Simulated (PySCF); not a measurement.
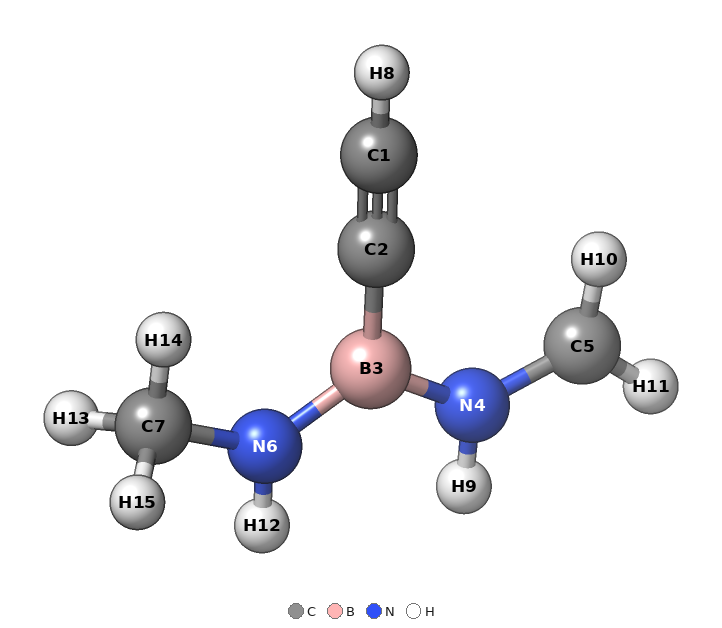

State: neutral, doublet. Computed geometry: GFN2-xTB optimisation. No frequency run is at hand to confirm it as a minimum. Method: UKS B3LYP, pcH-1 on B C H N, non-relativistic (PySCF 2.14.0).

Give the isotropic hyperfine couplings (Fermi-contact term alone) of C1, C2, B3, N4, C5, N6, C7, H8, H9, H10, H11, H12, H13, H14, H15.

```csv
atom,isotope,a_iso (MHz)
C1,13C,1.4
C2,13C,−5.3
B3,11B,−1.8
N4,14N,−1.6
C5,13C,69.5
N6,14N,2.9
C7,13C,−2.9
H8,1H,−1.8
H9,1H,−8.7
H10,1H,−56.7
H11,1H,−57.2
H12,1H,−4.8
H13,1H,7.6
H14,1H,0.2
H15,1H,7.5
```

The geometry is semi-empirical. Around B such bond lengths and angles can be off by a tenth of an ångström or more and by several degrees, and values that hang on the shape move with them.

Run time: the PySCF run behind this (15 atoms in its input) took 79 s of wall time on one thread of Intel Xeon at 2.7 GHz, with a peak memory of 0.99 GiB. The host was shared with other jobs, which can slow a run.
